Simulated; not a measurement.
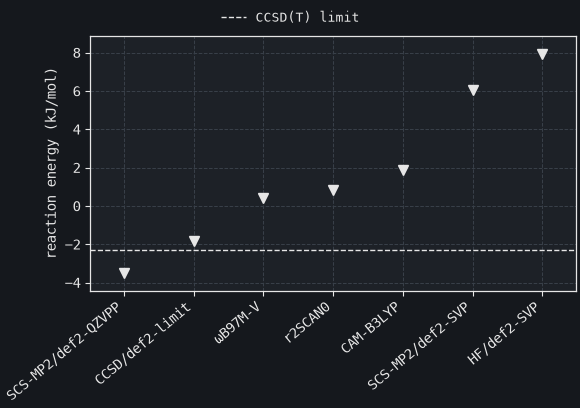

Electronic reaction energy of CHBrClF (FC(Cl)Br) + HBr (Br) → CHBr₂F (FC(Br)Br) + HCl (Cl) (SMILES in brackets) at several levels (functionals in def2-TZVPP unless a basis is named), isolated molecules at PBE0-D4 triple-zeta geometries, minima by their frequencies, no zero-point or thermal terms. The line is frozen-core CCSD(T) at the basis limit (MP2 extrapolated from triple and quadruple zeta, plus CCSD(T) less MP2 in a smaller set). No dispersion term is added to r2SCAN0 and CAM-B3LYP. The distance of SCS-MP2/def2-QZVPP, SCS-MP2/def2-SVP and HF/def2-SVP to the limit includes basis error.

What range do the values span, the line included?

From −3.5 kJ/mol (SCS-MP2/def2-QZVPP) to 8.0 kJ/mol (HF/def2-SVP).

Which level comes closest to the line (CCSD(T) limit), and which misses most?

Closest CCSD/def2-limit (−1.8 kJ/mol), against −2.3 kJ/mol; farthest HF/def2-SVP (8.0 kJ/mol).

Known limits of this run: no scalar relativity up to krypton; outer-core shells are correlated without core-valence functions, which makes the correlated values less sure.
